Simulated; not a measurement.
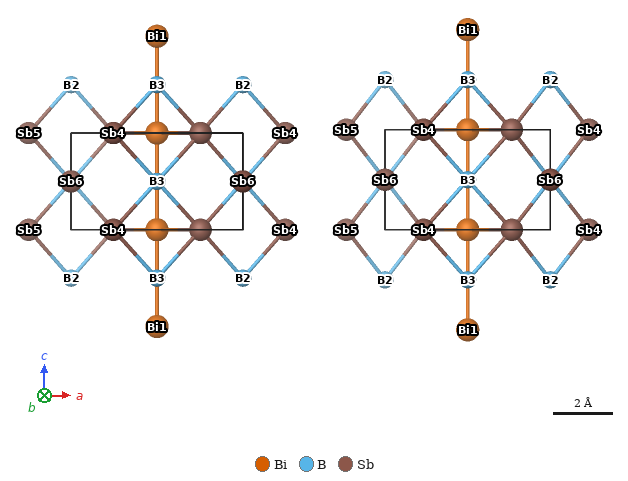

Two geometries of solid BiB2Sb3 (built on the CeAl2Cu3-65 type type), drawn at one scale. One is the start of a relaxation, the other its converged end. The picture is a ball-and-stick view of the cell of the calculation, seen along the b axis.

Level of theory: DFT, r2SCAN+rVV10, plane waves, PAW. Set-up: plane-wave cutoff 500 eV; k-point mesh 4 × 4 × 6; occupations fermi dirac; smearing width 0.03 eV; no spin polarisation; cell and atoms relaxed; force threshold 0.01 eV/Å; at most 120 steps.

**Which of the two is the end point?**

The left one is the relaxed one. The largest moves relative to the cell, 0.16 Å, are those of Sb4 and Sb5. Sb5 goes along [−1 1 0]. B and Bi stay in place. Cell: a = b 6.700 → 6.952 Å (+3.8 %), c 3.419 → 3.306 Å (−3.3 %), γ 122.5° → 122.4°. Volume +4.3 %. Near-neighbour distances that change, for instance: Bi1–Bi1 3.419 → 3.306 Å, Bi1–Sb4 3.134 → 3.088 Å. Bond angles that change, for instance: B2–Sb4–B3 170.4° → 178.0°, B2–Sb4–B3 86.2° → 90.8°, Sb4–B3–Sb4 93.0° → 89.2°. The space group stays Cmmm (No. 65). Over 5 accepted moves (7 points after the start) the energy falls by 20.1 meV per atom. Largest force component: 0.14 eV/Å at the start, 0.003 eV/Å at the end. Pressure: 1.57 GPa at the start and 0.01 GPa at the end. The line search rejected the trial step at point 4 of the run. At 1 point the geometry stayed and the basis and grid were re-selected for the new cell (energy shift of 0.2 meV per atom at most each time). Cost: 2.8 min on 2 threads of Intel(R) Xeon(R) Platinum 8259CL CPU @ 2.50GHz (Skylake/Cascade Lake), on a shared host, peak memory 1.1 GiB.
